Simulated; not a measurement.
# V/AlN/V: the effect of an inserted layer

The clean V/AlN/V junction against two with a changed interface. Both electrodes are V bcc(001); the barrier is AlN rock salt(001) (non-polar). In the first transport cell, after relaxation, the nearest pair of electrode and barrier is V–N at 1.99 Å, along the normal, at the lower face and V–N at 1.99 Å, along the normal, at the upper one. Added layers are forced onto the same net, whatever their own spacing. All share a net of side 2.98 Å, which strains the lower electrode by +0.0 % and the barrier by +3.5 %, against typed lattice constants near PBE's. The first steps treat the bulk electrodes alone.

Main program and level: unnamed code; PBE DFT, plane waves, PAW files, in the first sound run; inputs show where later runs differ.

**1. The starting structure**

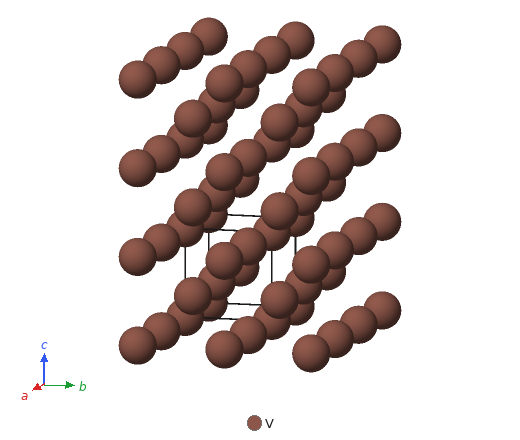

Start, viewed slightly off an axis; vanadium brown. 3×2×3 cells are drawn. Some periodic images of atoms are drawn too.

**2. The strained electrode**

The electrode is held to the junction's net and relaxed along the normal; its spacing is used for the ideal lead layers.

The input, input.yaml:

```yaml
crystal:
  lattice:
    - [2.98, 0.0, 0.0]
    - [0.0, 2.98, 0.0]
    - [0.0, 0.0, 2.98]
  atoms:
    - { symbol: V, position: [0.0, 0.0, 0.0] }
    - { symbol: V, position: [0.5, 0.5, 0.5] }
kpoints:
  mp_grid: { grid: [12, 12, 11] }
scf:
  occupations: { method: fermi_dirac, width: 0.1 }
  max_iter: 150
hamiltonian:
  xc: pbe
relax:
  f_tol: 0.01
  max_steps: 40
  cell: { fix: [a, b, angles] }
```

On the command line:

```
$ dft run input.yaml --threads 4 --pin off --max-ram 10240MiB --backend cpu --events-out ev --progress --plain --runs-dir out
```

Numbers of over 12 decimals in the logs are rounded to 6 here.

The program printed:

```text
Warning: crystal.symmetry: narrowed to the stabiliser of the fixed cell quantities (relax.cell.fix) — unitary ops 96 → 32. The narrowing is safe, since a smaller group never makes results wrong: the run goes on under it, on as many k-points as the starting group would need, or more. Excluded: 64 operations that would move a fixed cell quantity at a test strain (relax.cell.fix fixes a, b, alpha, beta, gamma). The cell can leave their symmetry as it relaxes.
Engine: dft, x86_64-unknown-linux-gnu
Pseudopotentials: kind: paw
Pseudopotential: V, paw, valence charge 13, recommended cutoff 420 eV (normal), V.paw
Functional definition: PBE
  parameter kappa = 0.804
  parameter beta = 0.066725
  exchange = pbe_x(kappa = kappa, mu = beta*pi^2/3)
  correlation = pbe_c(beta = beta)
Crystal: 2 atoms, lattice volume = 26.464 Å³
Basis set: ecut = 420 eV, 485 PW (Γ), exchange–correlation on 40×40×40 points (8 copies of the dense FFT grid, shifted against one another)
Bands: 17, of which v1, the nominal top of the filled ones, is band 13 counted from 1 (12 counted from 0)
Symmetry: 32 space group operations
k-points: 168 of 1584
Non-local potential: V, projectors of the file, l = 0: 3, l = 1: 2, l = 2: 3, l = 3: 1
PAW form: soft (Blöchl's): semilocal exchange-correlation on the pseudo side does not see the compensation charge
PAW one-centre angular grid: V, 590 points (default); XC on 64 Gauss nodes
Initial density: superposition of atomic densities (neutral atoms: chi_scale 0, normalization atom), corrected by the library's trained network
Initial wavefunctions: pseudopotential atomic-orbital guess
Functional: x = pbe(κ = 0.804, μ = 0.219515), c = pbe(β = 0.066725)
SCF iter   1: F=—  HF=-5824.874029 eV  |F-HF|=—  |Δ(HF+E_count)|=         —  Δρ=4.92e-3  dr2=1.83e-3  ethr=1.77e-3  ⟨swp⟩=3.6  Hψ=10402  notcnv=0
preconditioner: auto → none  [metal: Δε(μ)=0.012 eV  Ē_g=3.481 eV  σ=0.100 eV  W_gap=0.03  n_scr=6 (ndim 8)  ℏωp=22.8 eV  f_vac=0.000  D(μ)=3.39/eV (n_scr^D=56)  sad-step TF]
SCF iter   2: F=—  HF=-5824.874293 eV  |F-HF|=—  |Δ(HF+E_count)|=   2.64e-4  Δρ=2.85e-3  dr2=6.37e-4  ethr=7.05e-6  ⟨swp⟩=1.0  Hψ=4200  notcnv=0
SCF iter   3: F=—  HF=-5824.874409 eV  |F-HF|=—  |Δ(HF+E_count)|=   1.16e-4  Δρ=3.47e-4  dr2=2.16e-5  ethr=2.45e-6  ⟨swp⟩=1.0  Hψ=2856  notcnv=0
SCF iter   4: F=—  HF=-5824.874641 eV  |F-HF|=—  |Δ(HF+E_count)|=   2.32e-4  Δρ=1.11e-4  dr2=2.19e-6  ethr=8.32e-8  ⟨swp⟩=2.3  Hψ=4780  notcnv=0
SCF iter   5: F=—  HF=-5824.874641 eV  |F-HF|=—  |Δ(HF+E_count)|=   1.15e-7  Δρ=3.50e-5  dr2=2.20e-7  ethr=8.44e-9  ⟨swp⟩=2.0  Hψ=3639  notcnv=0
SCF iter   6: F=-5824.874641 eV  HF=-5824.874641 eV  |F-HF|=2.53e-9  |Δ(HF+E_count)|=   3.40e-8  Δρ=4.50e-6  dr2=3.67e-9  ethr=3.85e-10  ⟨swp⟩=3.2  Hψ=8072  notcnv=0
SCF 1 converged in 6 iterations: F = -5824.874641 eV  dr2 = 3.67e-9
  greatest PAW one-centre occupation: 1.000 electrons in one spin orbital (limit 2), on the V atom at site 1 (counted from 0), in its partial waves of l = 0
relax step   1: F+E_penalty+E_count = -5824.87464130 eV  Δ(F+E_penalty+E_count) = +0.000e0 eV  max|allowed force component| = 1.479e-30 eV/Å  Δτ_max = 0.0000 Å  P = +3.495 GPa  Ω = 26.464 Å³  fix = [a, b, alpha, beta, gamma]  reactions: a +3.492, b +3.492 GPa  (6 SCF iters, dr2 threshold 1.00e-7 eV, accepted)
Crystal: 2 atoms, lattice volume = 26.803 Å³
Basis set: ecut = 420 eV, 503 PW (Γ), exchange–correlation on 40×40×40 points (8 copies of the dense FFT grid, shifted against one another)
Initial density: handed on by an earlier stage of this run
Initial wavefunctions: those handed on with the density
iter 1 solved again at ethr=9.90e-7 eV; its pass at ethr=3.10e-3 eV (dr2=2.57e-4 eV) is discarded
SCF iter   1: F=—  HF=-5824.877828 eV  |F-HF|=—  |Δ(HF+E_count)|=         —  Δρ=1.49e-3  dr2=2.63e-4  ethr=9.90e-7  ⟨swp⟩=1.8  Hψ=17679  notcnv=0
preconditioner: auto → none  [metal: Δε(μ)=0.001 eV  Ē_g=3.437 eV  σ=0.100 eV  W_gap=0.00  n_scr=6 (ndim 8)  ℏωp=22.7 eV  f_vac=0.000  D(μ)=3.44/eV (n_scr^D=56)]
SCF iter   2: F=—  HF=-5824.877822 eV  |F-HF|=—  |Δ(HF+E_count)|=   5.92e-6  Δρ=6.95e-4  dr2=3.27e-5  ethr=9.90e-7  ⟨swp⟩=2.1  Hψ=3936  notcnv=0
SCF iter   3: F=—  HF=-5824.878078 eV  |F-HF|=—  |Δ(HF+E_count)|=   2.56e-4  Δρ=2.09e-4  dr2=3.79e-6  ethr=1.26e-7  ⟨swp⟩=2.1  Hψ=3733  notcnv=0
iter 4 did not close the SCF: its close was put off for the readings that it lacked (scf_convergence_deferred on its scf_iter line)
SCF iter   4: F=-5824.878079 eV  HF=-5824.878079 eV  |F-HF|=3.25e-8  |Δ(HF+E_count)|=   1.36e-6  Δρ=1.95e-5  dr2=7.69e-8  ethr=1.46e-8  ⟨swp⟩=2.1  Hψ=4887  notcnv=0
iter 5 did not close the SCF: its close was put off for the readings that it lacked (scf_convergence_deferred on its scf_iter line)
SCF iter   5: F=-5824.878079 eV  HF=-5824.878079 eV  |F-HF|=5.46e-11  |Δ(HF+E_count)|=   1.47e-8  Δρ=8.01e-7  dr2=8.37e-11  ethr=2.96e-10  ⟨swp⟩=2.0  Hψ=3597  notcnv=0
SCF iter   6: F=-5824.878079 eV  HF=-5824.878079 eV  |F-HF|=9.09e-13  |Δ(HF+E_count)|=  6.91e-11  Δρ=1.42e-7  dr2=2.32e-12  ethr=1.00e-12  ⟨swp⟩=1.0  Hψ=7271  notcnv=0
SCF 2 converged in 6 iterations: F = -5824.878079 eV  dr2 = 2.32e-12
relax step   2: F+E_penalty+E_count = -5824.87807939 eV  Δ(F+E_penalty+E_count) = -3.438e-3 eV  max|allowed force component| = 1.578e-30 eV/Å  Δτ_max = 0.0000 Å  P = +1.100 GPa  Ω = 26.803 Å³  energy of the carried Pulay correction = -1.974e-4 eV  fix = [a, b, alpha, beta, gamma]  reactions: a +1.662, b +1.662 GPa  (6 SCF iters, dr2 threshold 2.00e-7 eV, accepted)
Basis set: ecut = 420 eV, 503 PW (Γ), exchange–correlation on 40×40×48 points (8 copies of the dense FFT grid, shifted against one another)
Initial wavefunctions: pseudopotential atomic-orbital guess (no wavefunctions were taken with the density)
iter 1 solved again at ethr=4.02e-10 eV; its pass at ethr=3.10e-3 eV (dr2=1.04e-7 eV) is discarded
SCF iter   1: F=—  HF=-5824.878111 eV  |F-HF|=—  |Δ(HF+E_count)|=         —  Δρ=8.91e-5  dr2=6.58e-8  ethr=4.02e-10  ⟨swp⟩=3.0  Hψ=19223  notcnv=0
preconditioner: auto → none  [metal: Δε(μ)=0.005 eV  Ē_g=3.441 eV  σ=0.100 eV  W_gap=0.01  n_scr=6 (ndim 8)  ℏωp=22.7 eV  f_vac=0.000  D(μ)=3.43/eV (n_scr^D=56)]
SCF iter   2: F=—  HF=-5824.878279 eV  |F-HF|=—  |Δ(HF+E_count)|=   1.68e-4  Δρ=4.46e-5  dr2=1.98e-8  ethr=2.53e-10  ⟨swp⟩=3.0  Hψ=5229  notcnv=0
SCF iter   3: F=—  HF=-5824.878280 eV  |F-HF|=—  |Δ(HF+E_count)|=   8.37e-7  Δρ=6.45e-6  dr2=5.10e-9  ethr=7.62e-11  ⟨swp⟩=2.0  Hψ=3654  notcnv=0
SCF iter   4: F=—  HF=-5824.878280 eV  |F-HF|=—  |Δ(HF+E_count)|=   6.48e-9  Δρ=7.54e-7  dr2=5.34e-11  ethr=1.96e-11  ⟨swp⟩=3.0  Hψ=5394  notcnv=0
iter 5 did not close the SCF: its close was put off for the readings that it lacked (scf_convergence_deferred on its scf_iter line)
SCF iter   5: F=-5824.878280 eV  HF=-5824.878280 eV  |F-HF|=1.82e-12  |Δ(HF+E_count)|=  1.26e-10  Δρ=1.03e-7  dr2=1.88e-12  ethr=1.00e-12  ⟨swp⟩=1.0  Hψ=2858  notcnv=0
SCF iter   6: F=-5824.878280 eV  HF=-5824.878280 eV  |F-HF|=0.00e0  |Δ(HF+E_count)|=    0.00e0  Δρ=2.90e-8  dr2=1.25e-13  ethr=1.00e-12  ⟨swp⟩=3.0  Hψ=9112  notcnv=0
SCF 3 converged in 6 iterations: F = -5824.878280 eV  dr2 = 1.25e-13
relax step   3: F+E_penalty+E_count = -5824.87827975 eV  Δ(F+E_penalty+E_count) = -2.004e-4 eV  max|allowed force component| = 1.972e-30 eV/Å  Δτ_max = 0.0000 Å  P = +1.101 GPa  Ω = 26.803 Å³  fix = [a, b, alpha, beta, gamma]  reactions: a +1.661, b +1.661 GPa  stress off target by 1.83e-2 GPa on what of the cell is left free  SCF on the basis re-selected at this cell (its energy is not comparable with the rows above)  (6 SCF iters)
basis re-selected at this cell: Δ(F+E_penalty+E_count) = -2.004e-4 eV, ΔP = +0.001 GPa vs the last step (what re-selecting the basis moved, of the pressure what is left beyond the Pulay correction that the steps carried, after the strain that the cell walked since its last selection, with what the two solves' SCF thresholds leave and, on support functions, any second-order correction that the steps lacked; it is no measure of the basis error at this ecutwfc). The dense FFT grid was sized anew with the basis: this SCF ran on 20×20×24 points, the steps before it on 20×20×20, so part of this shift can come from that change (see relax.cell in the input reference). [rest of the remark cut]
SCF converged after 6 iterations
Free energy (F): -5824.878280 eV
Harris-Foulkes:  -5824.878280 eV  (|F-HF|=0.00e0)
Internal energy: -5824.765932 eV  (E = F + TS)
E sigma→0 (E₀):  -5824.822106 eV
Entropy (-TS):   -0.112347 eV (-56.174 meV/atom)
Fermi energy:    16.651979 eV
--- Per-component energies (eV) ---
  E_band       = -286.022864
  E_kinetic    = 673.263810
  E_local      = -1780.448336  (includes V_loc(G=0)·N_el)
  E_nonlocal   = -91.127707
  E_hartree    = 819.496648
  E_xc         = -261.148930
  E_vxc        = -331.096688  (∫ρ·V_xc dr)
  E_paw        = -2225.511663  (= ΣΔE_a)
  E_vpaw       = -395.607737  (= ΣTr[D̂ρ^β])
  E_aug_tail   = 0.000513  (compensation charges beyond the density's cutoff)
  E_ewald      = -2959.290268
  E_smearing   = -0.112347  (= −TS)
  E_closure    = -0.000000  (closes the sum)
  Σ components = -5824.878280   (vs F -5824.878280, Δ=0.00e0)
--- Forces (eV/Å), atoms counted from 1 ---
  atom   1  V      0.00000000     0.00000000     0.00000000
  atom   2  V      0.00000000     0.00000000     0.00000000
  max |Σ_I F_I| component: 2.45e-29 eV/Å
--- Stress (GPa, compression-positive) ---
        1.661287      -0.000000       0.000000
       -0.000000       1.661287       0.000000
        0.000000       0.000000      -0.018295
  P = ⅓ Tr σ = 1.1014 GPa (11.014 kbar)
--- Relaxed structure (2 steps of the walk, 2 accepted, 1 SCFs on fresh bases) ---
  F+E_penalty+E_count = -5824.87827975 eV   max|allowed force component| = 1.972e-30 eV/Å   (the final SCF, on the basis selected at the relaxed cell)
  cell:  # Å, volume = 26.8027 Å³
    - [2.98, 0, 0.0]
    - [0, 2.98, 0.0]
    - [0.0, 0.0, 3.018189]
  atoms:
    - { symbol: V, position: [0.0, 0.0, 0.0] }
    - { symbol: V, position: [0.5, 0.5, 0.500000] }
```

Elapsed: 8.7 s, on 4 threads of AMD EPYC 7R13 (Zen 3), shared host; peak memory 0.43 GiB.

This run has no spin polarisation, although V can carry a moment.

Relaxation path:

```tsv
step	energy less that of the first step (eV)	largest force component (eV/Å)	pressure (GPa)	volume (Å³)
1	0.0000	0.0000	3.49	26.46
2	-0.0034	0.0000	1.10	26.80
3*	-0.0036	0.0000	1.10	26.80
```

Relaxation steps marked * repeat the geometry before them on a plane-wave basis chosen anew for their cell, so energy and pressure can jump there.

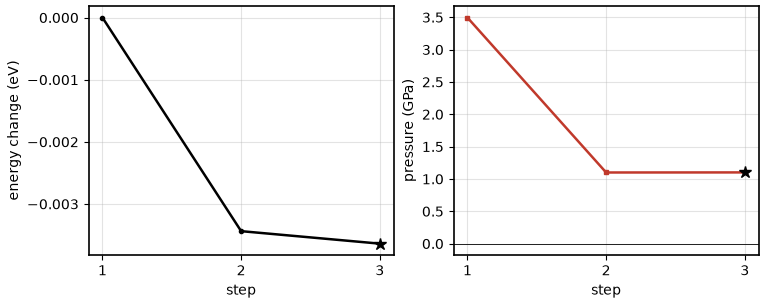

Energy and pressure along the relaxation. Stars mark steps on a basis chosen anew.

```tsv
cell as run	before	after	change
a (Å)	2.980	2.980	+0.0 %
b (Å)	2.980	2.980	+0.0 %
c (Å)	2.980	3.018	+1.3 %
volume (Å³/atom)	13.23	13.40	+1.3 %
```

The relaxed structure:

```
V
1.0
     2.98000    0.00000    0.00000
     0.00000    2.98000    0.00000
     0.00000    0.00000    3.01819
V
2
Direct
  0.00000 0.00000 0.00000
  0.50000 0.50000 0.50000
```

This step gave:

```
free energy  : -5824.8783 eV
Fermi energy : 16.65 eV
pressure     : 1.101 GPa
```

(Part 1 of 7 ends here.)

[Logs are printed without paths, hosts, clocks, repeated set-up lines and the standing remarks that a program may print on its own settings, such as how far it seeks lower states.]

[Hosts, paths, dates, database ids (printed as entryN), source tags and the programs' standing remarks are cut or masked in the printed files.]
